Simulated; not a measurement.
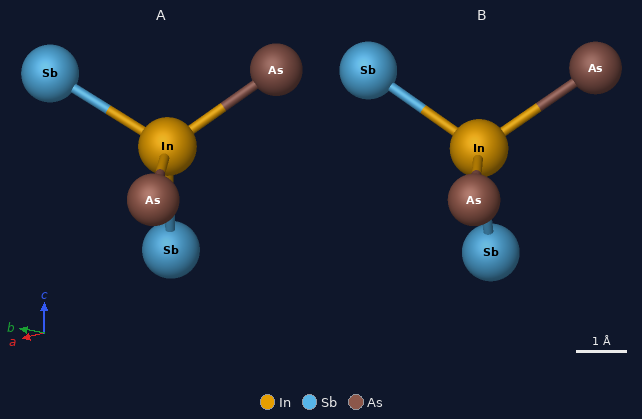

Two geometries of a crystal of In$_{32}$Sb$_{28}$As$_{4}$ (a generated structure), drawn at one scale. One is the start of a relaxation, the other its converged end. The picture is a ball-and-stick view of the atoms within 4.2 Å of the atom that moves most (axes of the cell of the calculation (origin shifted)), seen from a free direction.

Level of theory: DFT, PBEsol, PAW, plane waves. Settings: plane-wave cutoff 420 eV; k-point mesh 1 × 1 × 1; mesh shifted by (0.25, 0.25, 0.25); no spin polarisation; cell relaxed at fixed shape; force threshold 0.03 eV/Å; at most 80 steps.

**Which of the two is the end point?**

Structure A is the relaxed one. Over 5 geometry steps the energy falls by 1.178 eV per cell of the calculation. The largest force component goes from 1.2 to 0.0056 eV/Å. Pressure: 0.13 GPa at the start and 0.00 GPa at the end. An In atom moves most relative to the cell: 0.21 Å roughly along [−2 −1 0]. By element the largest moves are In 0.21 Å, Sb 0.10 Å, As 0.05 Å. The drawn cell changes as follows: a = b = c 12.936 → 12.927 Å (−0.1 %); the volume changes by −0.2 %. Near-neighbour distances that change, for instance: As–In 2.856 → 2.692 Å, In–Sb 2.774 → 2.839 Å, As–In 2.717 → 2.681 Å, In–Sb 2.842 → 2.831 Å. Bond angles that change, for instance: As–In–As 108.8° → 114.4°, Sb–In–Sb 110.6° → 105.1°, Sb–In–As 111.3° → 107.7°. The space group stays P1 (No. 1). The run took 23 s on 1 × NVIDIA H100 80GB HBM3 with 4 threads of AMD EPYC 7R13 Processor, peak memory 1.8 GiB.
